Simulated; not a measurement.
# CdO: how the settings move a single-point run

How sensitive is a single-point run of CdO to its settings? A reference run comes first, then four runs with altered input. The cell is built on a prototype (CsCl type) and needn't be the phase found in nature.

Method: reference: DFT, HSE06, plane waves, PAW.

6 further runs of the same task are left out: 1 for a known fault of the program, 5 that didn't finish.

### 1 The structure to begin with

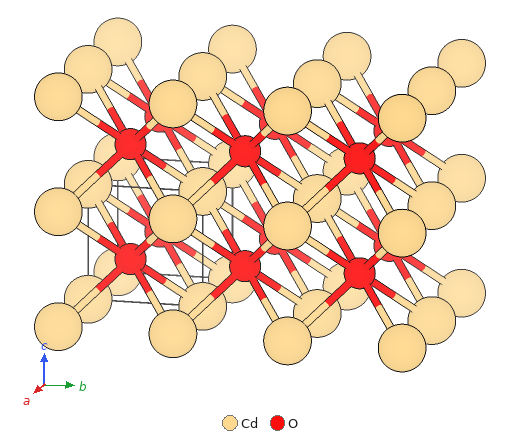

The starting structure, seen slightly off an axis (cadmium orange, oxygen red). 2×3×2 cells are drawn. Atoms on the faces are drawn again on the opposite ones.

As a file:

```cif
data_structure
_symmetry_space_group_name_H-M 'Pm-3m'
_symmetry_Int_Tables_number 221
_cell_length_a 2.8886
_cell_length_b 2.8886
_cell_length_c 2.8886
_cell_angle_alpha 90.000
_cell_angle_beta 90.000
_cell_angle_gamma 90.000
_cell_volume 24.10
loop_
_atom_site_label
_atom_site_type_symbol
_atom_site_symmetry_multiplicity
_atom_site_Wyckoff_symbol
_atom_site_fract_x
_atom_site_fract_y
_atom_site_fract_z
_atom_site_occupancy
Cd1 Cd 1 a 0.00000 0.00000 0.00000 1
O1 O 1 b 0.50000 0.50000 0.50000 1
```

### 2 The reference run

Contents of input.yaml:

```yaml
crystal:
  lattice:
    - [2.8885738821, 0.0, 0.0]
    - [0.0, 2.8885738821, 0.0]
    - [0.0, 0.0, 2.8885738821]
  atoms:
    - { symbol: Cd, position: [0.0, 0.0, 0.0] }
    - { symbol: O, position: [0.5, 0.5, 0.5] }
kpoints:
  mp_grid: { grid: [4, 4, 4] }
hamiltonian:
  xc: hse06
scf:
  occupations: { method: fermi_dirac, width: 0.02 }
  n_extra_bands: 4
output:
  forces: true
  stress: true
  eigenvalues: true
  write_density: true
  write_potential: true
  elf: true
  volumetric_format: npy
```

Command:

```sh
> dft run input.yaml --threads 4 --pin off --max-ram 3686MiB --backend cpu --events-out ev --progress --plain --runs-dir out
```

The program printed (excerpt; [...] marks lines left out):

```text
Warning: output.stress: scf.convergence.dr2_threshold = 1e-7 eV (the SCF's general default) is looser than the 2e-10 eV advised for a printed stress (1e-10 eV for each atom of the cell: 2). What an SCF threshold leaves in a stress goes as its square root, and in the free energy as the [...]
Warning: output.stress: scf.exx.energy_threshold = 1e-6 eV is looser than the 2e-8 eV advised for a stress under a hybrid functional (1e-8 eV for each atom of the cell: 2). Every SCF of the exchange loop can meet its threshold on dr2 while the loop round them stops early: no threshold on [...]
Warning: RAYON_NUM_THREADS=4 ignored (pool sized by the plan → 4); use --threads N
scf.n_extra_bands = 4 over 13 filled bands (N_el = 26.0): the run solves 17 bands
[...]
Pseudopotentials: kind: paw
Pseudopotential: Cd, paw, valence charge 20, recommended cutoff 420 eV (normal), Cd.paw
Pseudopotential: O, paw, valence charge 6, recommended cutoff 420 eV (normal), O.paw
Functional definition: HSE06
[...]
Crystal: 2 atoms, lattice volume = 24.102 Å³
Basis set: ecut = 420 eV, 461 PW (Γ), exchange–correlation on 40×40×40 points (8 copies of the dense FFT grid, shifted against one another)
Bands: 17, of which v1, the nominal top of the filled ones, is band 13 counted from 1 (12 counted from 0)
Symmetry: 48 space group operations
Space group: Pm-3m (ITA 221), of the structure as read, at distance tolerance 2.9e-5 Å
k-points: 10 of 64
[...]
SCF iter   1: F=—  HF=-8820.578704 eV  |F-HF|=—  |Δ(HF+E_count)|=         —  Δρ=2.29e-3  dr2=1.10e-3  ethr=1.77e-3  ⟨swp⟩=7.9  Hψ=713  notcnv=0
[...]
Frozen-core exchange: fock
[...]
hybrid outer 1: dexx = +9.941e-3 eV, tail = 3.83e-3 eV
[...]
Frozen-core exchange: fock
[...]
SCF 3 stopped early in 3 iterations: F = -8823.904677 eV  dr2 = 1.20e-5
hybrid outer 2: dexx = +1.965e-4 eV, tail = 3.12e-5 eV, Δε = 1.18e-1 eV (about 1.23e-2 eV left of the loop's levels)
[...]
Frozen-core exchange: fock
[...]
SCF iter   4: F=-8823.904681 eV  HF=-8823.904681 eV  |F-HF|=1.43e-9  |Δ(HF+E_count)|=   1.53e-7  Δρ=4.80e-6  dr2=6.70e-9  ethr=4.58e-11  ⟨swp⟩=4.0  Hψ=481  notcnv=0
[...]
hybrid outer 3: dexx = +2.640e-7 eV, tail = 1.58e-8 eV, Δε = 4.02e-3 eV (about 2.19e-4 eV left of the loop's levels)
hybrid SCF converged: 3 outer / 14 inner (+6 warm-up), last move |dexx| = 2.64e-7 eV, tail = 1.58e-8 eV
Stability not checked: this state was not tested for a lower state beside it, because the functional holds exact exchange (a hybrid, or Hartree-Fock), whose exchange loop this test does not read (fock_operator; see scf.lower_state_search)
Free energy (F): -8823.904681 eV
Frozen-core exchange: fock
[...]
E sigma→0 (E₀):  -8823.903836 eV
Entropy (-TS):   -0.001690 eV (-0.845 meV/atom)
Fermi energy:    13.359133 eV
[...]
--- Forces (eV/Å), atoms counted from 1 ---
  atom   1  Cd    -0.00000000     0.00000000    -0.00000000
  atom   2  O      0.00000000     0.00000000     0.00000000
[...]
--- Stress (GPa, compression-positive) ---
        0.382660       0.000000       0.000000
        0.000000       0.382660       0.000000
        0.000000       0.000000       0.382660
  P = ⅓ Tr σ = 0.3827 GPa (3.827 kbar)
--- Band table (eV; the first three rows and the last of 10) ---
  k-point 0: bands = ["-92.7776", "-52.5048", "-52.5048", "-52.5048", "-5.8121", "3.9547", "3.9547", "5.6413", "5.6413", "5.6413", "12.1047", "12.1047", "12.1047", "12.9200", "29.2656", "29.2656", "31.7266"]
[...]
```

It took 33 s on 4 threads of an x86-64 CPU, shared host; peak memory 0.53 GiB.

### 3 Changing settings: exchange pbe, correlation pbe, coeff 0.05, omega 0.3

input.yaml, as its differences from that of step 2:

```diff
@@ -11,3 +11,3 @@
 hamiltonian:
-  xc: hse06
+  xc: { exchange: pbe, correlation: pbe, exx: { coeff: 0.05, omega: 0.3 } }
 scf:
@@ -19,5 +19 @@
   eigenvalues: true
-  write_density: true
-  write_potential: true
-  elf: true
-  volumetric_format: npy
```

Command:

```sh
> dft run input.yaml --threads 4 --pin off --max-ram 3686MiB --backend cpu --events-out ev --progress --plain --runs-dir out
```

The program printed (excerpt; [...] marks lines left out):

```text
Warning: output.stress: scf.convergence.dr2_threshold = 1e-7 eV (the SCF's general default) is looser than the 2e-10 eV advised for a printed stress (1e-10 eV for each atom of the cell: 2). What an SCF threshold leaves in a stress goes as its square root, and in the free energy as the [...]
Warning: output.stress: scf.exx.energy_threshold = 1e-6 eV is looser than the 2e-8 eV advised for a stress under a hybrid functional (1e-8 eV for each atom of the cell: 2). Every SCF of the exchange loop can meet its threshold on dr2 while the loop round them stops early: no threshold on [...]
Warning: RAYON_NUM_THREADS=4 ignored (pool sized by the plan → 4); use --threads N
scf.n_extra_bands = 4 over 13 filled bands (N_el = 26.0): the run solves 17 bands
[...]
Pseudopotentials: kind: paw
Pseudopotential: Cd, paw, valence charge 20, recommended cutoff 420 eV (normal), Cd.paw
Pseudopotential: O, paw, valence charge 6, recommended cutoff 420 eV (normal), O.paw
Functional definition: unnamed
[...]
Crystal: 2 atoms, lattice volume = 24.102 Å³
Basis set: ecut = 420 eV, 461 PW (Γ), exchange–correlation on 40×40×40 points (8 copies of the dense FFT grid, shifted against one another)
[...]
hybrid outer 2: dexx = +8.621e-11 eV, tail = 2.58e-10 eV, Δε = 1.45e-4 eV (about 1.21e-5 eV left of the loop's levels)
hybrid SCF converged: 2 outer / 10 inner (+6 warm-up), last move |dexx| = 8.62e-11 eV, tail = 2.58e-10 eV
Stability not checked: this state was not tested for a lower state beside it, because the functional holds exact exchange (a hybrid, or Hartree-Fock), whose exchange loop this test does not read (fock_operator; see scf.lower_state_search)
Free energy (F): -8821.218801 eV
Frozen-core exchange: fock
[...]
E sigma→0 (E₀):  -8821.217955 eV
Entropy (-TS):   -0.001691 eV (-0.845 meV/atom)
Fermi energy:    14.149771 eV
[...]
--- Forces (eV/Å), atoms counted from 1 ---
  atom   1  Cd    -0.00000000     0.00000000     0.00000000
  atom   2  O      0.00000000    -0.00000000     0.00000000
[...]
--- Stress (GPa, compression-positive) ---
        5.524051       0.000000       0.000000
        0.000000       5.524051       0.000000
        0.000000       0.000000       5.524051
  P = ⅓ Tr σ = 5.5241 GPa (55.241 kbar)
--- Band table (eV; the first three rows and the last of 10) ---
  k-point 0: bands = ["-88.1097", "-48.9028", "-48.9028", "-48.9028", "-3.6628", "5.5539", "5.5539", "7.2444", "7.2444", "7.2444", "12.8347", "12.9637", "12.9637", "12.9637", "28.7411", "28.7411", "30.7197"]
[...]
```

It took 28 s on 4 threads of an x86-64 CPU, shared host; peak memory 0.52 GiB.

A change of functional puts the total energy on another scale; the pressure goes from 0.4 to 5.5 GPa. At this fixed cell a higher pressure means that this functional prefers a larger volume than the reference.

### 4 Changing settings: exchange pbe, correlation pbe, coeff 0.05, omega 0.1

input.yaml, as its differences from that of step 2:

```diff
@@ -11,3 +11,3 @@
 hamiltonian:
-  xc: hse06
+  xc: { exchange: pbe, correlation: pbe, exx: { coeff: 0.05, omega: 0.1 } }
 scf:
@@ -19,5 +19 @@
   eigenvalues: true
-  write_density: true
-  write_potential: true
-  elf: true
-  volumetric_format: npy
```

Command:

```sh
> dft run input.yaml --threads 4 --pin off --max-ram 3686MiB --backend cpu --events-out ev --progress --plain --runs-dir out
```

The program printed (excerpt; [...] marks lines left out):

```text
Warning: output.stress: scf.convergence.dr2_threshold = 1e-7 eV (the SCF's general default) is looser than the 2e-10 eV advised for a printed stress (1e-10 eV for each atom of the cell: 2). What an SCF threshold leaves in a stress goes as its square root, and in the free energy as the [...]
Warning: output.stress: scf.exx.energy_threshold = 1e-6 eV is looser than the 2e-8 eV advised for a stress under a hybrid functional (1e-8 eV for each atom of the cell: 2). Every SCF of the exchange loop can meet its threshold on dr2 while the loop round them stops early: no threshold on [...]
Warning: RAYON_NUM_THREADS=4 ignored (pool sized by the plan → 4); use --threads N
scf.n_extra_bands = 4 over 13 filled bands (N_el = 26.0): the run solves 17 bands
[...]
Pseudopotentials: kind: paw
Pseudopotential: Cd, paw, valence charge 20, recommended cutoff 420 eV (normal), Cd.paw
Pseudopotential: O, paw, valence charge 6, recommended cutoff 420 eV (normal), O.paw
Functional definition: unnamed
[...]
Crystal: 2 atoms, lattice volume = 24.102 Å³
Basis set: ecut = 420 eV, 461 PW (Γ), exchange–correlation on 40×40×40 points (8 copies of the dense FFT grid, shifted against one another)
[...]
hybrid outer 2: dexx = +1.901e-10 eV, tail = 2.44e-8 eV, Δε = 3.50e-4 eV (about 2.32e-4 eV left of the loop's levels)
hybrid SCF converged: 2 outer / 7 inner (+6 warm-up), last move |dexx| = 1.90e-10 eV, tail = 2.44e-8 eV
Stability not checked: this state was not tested for a lower state beside it, because the functional holds exact exchange (a hybrid, or Hartree-Fock), whose exchange loop this test does not read (fock_operator; see scf.lower_state_search)
Free energy (F): -8821.235522 eV
Frozen-core exchange: fock
[...]
E sigma→0 (E₀):  -8821.234677 eV
Entropy (-TS):   -0.001690 eV (-0.845 meV/atom)
Fermi energy:    14.094215 eV
[...]
--- Forces (eV/Å), atoms counted from 1 ---
  atom   1  Cd    -0.00000000    -0.00000000     0.00000000
  atom   2  O      0.00000000    -0.00000000    -0.00000000
[...]
--- Stress (GPa, compression-positive) ---
        5.385711       0.000000       0.000000
        0.000000       5.385711       0.000000
        0.000000       0.000000       5.385711
  P = ⅓ Tr σ = 5.3857 GPa (53.857 kbar)
--- Band table (eV; the first three rows and the last of 10) ---
  k-point 0: bands = ["-88.1930", "-48.9863", "-48.9863", "-48.9863", "-3.7457", "5.4722", "5.4722", "7.1657", "7.1657", "7.1657", "12.8078", "12.8989", "12.8989", "12.8989", "28.8009", "28.8009", "30.7903"]
[...]
```

Run time: 27 s. Hardware: 4 threads of an x86-64 CPU, shared host; peak memory 0.53 GiB.

After a change of functional the difference of the totals has no physical meaning; the pressure goes from 0.4 to 5.4 GPa. At this fixed cell a higher pressure means that this functional prefers a larger volume than the reference.

### 5 Changed: exchange pbe, correlation pbe, coeff 0.2, omega 0.5

input.yaml, as its differences from that of step 2:

```diff
@@ -11,3 +11,3 @@
 hamiltonian:
-  xc: hse06
+  xc: { exchange: pbe, correlation: pbe, exx: { coeff: 0.2, omega: 0.5 } }
 scf:
@@ -19,5 +19 @@
   eigenvalues: true
-  write_density: true
-  write_potential: true
-  elf: true
-  volumetric_format: npy
```

Command:

```sh
> dft run input.yaml --threads 4 --pin off --max-ram 3686MiB --backend cpu --events-out ev --progress --plain --runs-dir out
```

The program printed (excerpt; [...] marks lines left out):

```text
Warning: output.stress: scf.convergence.dr2_threshold = 1e-7 eV (the SCF's general default) is looser than the 2e-10 eV advised for a printed stress (1e-10 eV for each atom of the cell: 2). What an SCF threshold leaves in a stress goes as its square root, and in the free energy as the [...]
Warning: output.stress: scf.exx.energy_threshold = 1e-6 eV is looser than the 2e-8 eV advised for a stress under a hybrid functional (1e-8 eV for each atom of the cell: 2). Every SCF of the exchange loop can meet its threshold on dr2 while the loop round them stops early: no threshold on [...]
Warning: RAYON_NUM_THREADS=4 ignored (pool sized by the plan → 4); use --threads N
scf.n_extra_bands = 4 over 13 filled bands (N_el = 26.0): the run solves 17 bands
[...]
Pseudopotentials: kind: paw
Pseudopotential: Cd, paw, valence charge 20, recommended cutoff 420 eV (normal), Cd.paw
Pseudopotential: O, paw, valence charge 6, recommended cutoff 420 eV (normal), O.paw
Functional definition: unnamed
[...]
Crystal: 2 atoms, lattice volume = 24.102 Å³
Basis set: ecut = 420 eV, 461 PW (Γ), exchange–correlation on 40×40×40 points (8 copies of the dense FFT grid, shifted against one another)
[...]
hybrid outer 2: dexx = +4.919e-8 eV, tail = 1.92e-8 eV, Δε = 2.01e-3 eV (about 1.11e-4 eV left of the loop's levels)
hybrid SCF converged: 2 outer / 10 inner (+6 warm-up), last move |dexx| = 4.92e-8 eV, tail = 1.92e-8 eV
Stability not checked: this state was not tested for a lower state beside it, because the functional holds exact exchange (a hybrid, or Hartree-Fock), whose exchange loop this test does not read (fock_operator; see scf.lower_state_search)
Free energy (F): -8823.081186 eV
Frozen-core exchange: fock
[...]
E sigma→0 (E₀):  -8823.080341 eV
Entropy (-TS):   -0.001691 eV (-0.845 meV/atom)
Fermi energy:    13.828235 eV
[...]
--- Forces (eV/Å), atoms counted from 1 ---
  atom   1  Cd    -0.00000000    -0.00000000     0.00000000
  atom   2  O      0.00000000    -0.00000000    -0.00000000
[...]
--- Stress (GPa, compression-positive) ---
        2.777720       0.000000       0.000000
        0.000000       2.777720       0.000000
        0.000000       0.000000       2.777720
  P = ⅓ Tr σ = 2.7777 GPa (27.777 kbar)
--- Band table (eV; the first three rows and the last of 10) ---
  k-point 0: bands = ["-91.1308", "-51.1240", "-51.1240", "-51.1240", "-4.8009", "4.7911", "4.7911", "6.4548", "6.4548", "6.4548", "12.6203", "12.6203", "12.6203", "12.8788", "28.8896", "28.8896", "31.1307"]
[...]
```

Wall time 30 s (4 threads of an x86-64 CPU, shared host); peak memory 0.54 GiB.

Total energies don't compare across a change of functional; the pressure goes from 0.4 to 2.8 GPa. At this fixed cell a higher pressure means that this functional prefers a larger volume than the reference.

### 6 Changing settings: exchange pbe, correlation pbe, coeff 0.2

input.yaml, as its differences from that of step 2:

```diff
@@ -11,3 +11,3 @@
 hamiltonian:
-  xc: hse06
+  xc: { exchange: pbe, correlation: pbe, exx: { coeff: 0.2 } }
 scf:
@@ -19,5 +19 @@
   eigenvalues: true
-  write_density: true
-  write_potential: true
-  elf: true
-  volumetric_format: npy
```

Command:

```sh
> dft run input.yaml --threads 4 --pin off --max-ram 3686MiB --backend cpu --events-out ev --progress --plain --runs-dir out
```

The program printed (excerpt; [...] marks lines left out):

```text
Warning: output.stress: scf.convergence.dr2_threshold = 1e-7 eV (the SCF's general default) is looser than the 2e-10 eV advised for a printed stress (1e-10 eV for each atom of the cell: 2). What an SCF threshold leaves in a stress goes as its square root, and in the free energy as the [...]
Warning: output.stress: scf.exx.energy_threshold = 1e-6 eV is looser than the 2e-8 eV advised for a stress under a hybrid functional (1e-8 eV for each atom of the cell: 2). Every SCF of the exchange loop can meet its threshold on dr2 while the loop round them stops early: no threshold on [...]
Warning: RAYON_NUM_THREADS=4 ignored (pool sized by the plan → 4); use --threads N
scf.n_extra_bands = 4 over 13 filled bands (N_el = 26.0): the run solves 17 bands
[...]
Pseudopotentials: kind: paw
Pseudopotential: Cd, paw, valence charge 20, recommended cutoff 420 eV (normal), Cd.paw
Pseudopotential: O, paw, valence charge 6, recommended cutoff 420 eV (normal), O.paw
Functional definition: unnamed
[...]
Crystal: 2 atoms, lattice volume = 24.102 Å³
Basis set: ecut = 420 eV, 461 PW (Γ), exchange–correlation on 40×40×40 points (8 copies of the dense FFT grid, shifted against one another)
[...]
hybrid outer 2: dexx = +1.857e-7 eV, tail = 2.03e-8 eV, Δε = 2.70e-3 eV (about 1.11e-4 eV left of the loop's levels)
hybrid SCF converged: 2 outer / 14 inner (+6 warm-up), last move |dexx| = 1.86e-7 eV, tail = 2.03e-8 eV
Stability not checked: this state was not tested for a lower state beside it, because the functional holds exact exchange (a hybrid, or Hartree-Fock), whose exchange loop this test does not read (fock_operator; see scf.lower_state_search)
Free energy (F): -8822.773687 eV
Frozen-core exchange: fock
[...]
E sigma→0 (E₀):  -8822.772842 eV
Entropy (-TS):   -0.001690 eV (-0.845 meV/atom)
Fermi energy:    13.322294 eV
[...]
--- Forces (eV/Å), atoms counted from 1 ---
  atom   1  Cd    -0.00000000     0.00000000    -0.00000000
  atom   2  O      0.00000000     0.00000000     0.00000000
[...]
--- Stress (GPa, compression-positive) ---
        1.480961       0.000000       0.000000
        0.000000       1.480961       0.000000
        0.000000       0.000000       1.480961
  P = ⅓ Tr σ = 1.4810 GPa (14.810 kbar)
--- Band table (eV; the first three rows and the last of 10) ---
  k-point 0: bands = ["-91.9699", "-51.9576", "-51.9576", "-51.9576", "-5.6160", "4.0070", "4.0070", "5.7022", "5.7022", "5.7022", "12.0077", "12.0077", "12.0077", "12.6612", "29.4454", "29.4454", "31.7903"]
[...]
```

It took 29 s on 4 threads of an x86-64 CPU, shared host; peak memory 0.53 GiB.

A change of functional puts the total energy on another scale; the pressure goes from 0.4 to 1.5 GPa. At this fixed cell a higher pressure means that this functional prefers a larger volume than the reference.

### 7 All runs together

```tsv
run	ending	energy change	pressure (GPa)	gap (eV)	force (eV/Å)	cycles	time
reference	converged	-	0.4	0.00	0.00	20	33 s
1: exchange pbe, correlation pbe, coeff 0.05, omega 0.3	converged	not comparable	5.5	0.00	0.00	16	28 s
2: exchange pbe, correlation pbe, coeff 0.05, omega 0.1	converged	not comparable	5.4	0.00	0.00	13	27 s
3: exchange pbe, correlation pbe, coeff 0.2, omega 0.5	converged	not comparable	2.8	0.00	0.00	16	30 s
4: exchange pbe, correlation pbe, coeff 0.2	converged	not comparable	1.5	0.00	0.00	20	29 s
```

Times don't compare one to one where runs were asked for different outputs or read a saved state (see the inputs); cycles may leave out searches for a lower state.

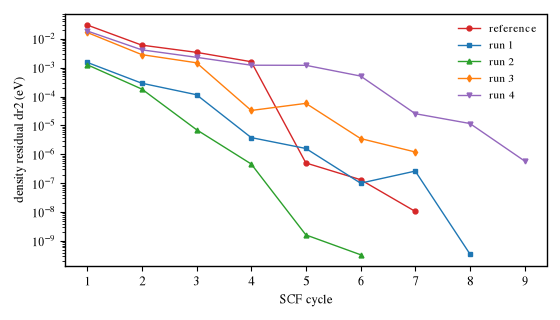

Residual by cycle in the longest SCF loop of each run; runs are numbered as in the table.

The totals of these runs aren't set against each other here.
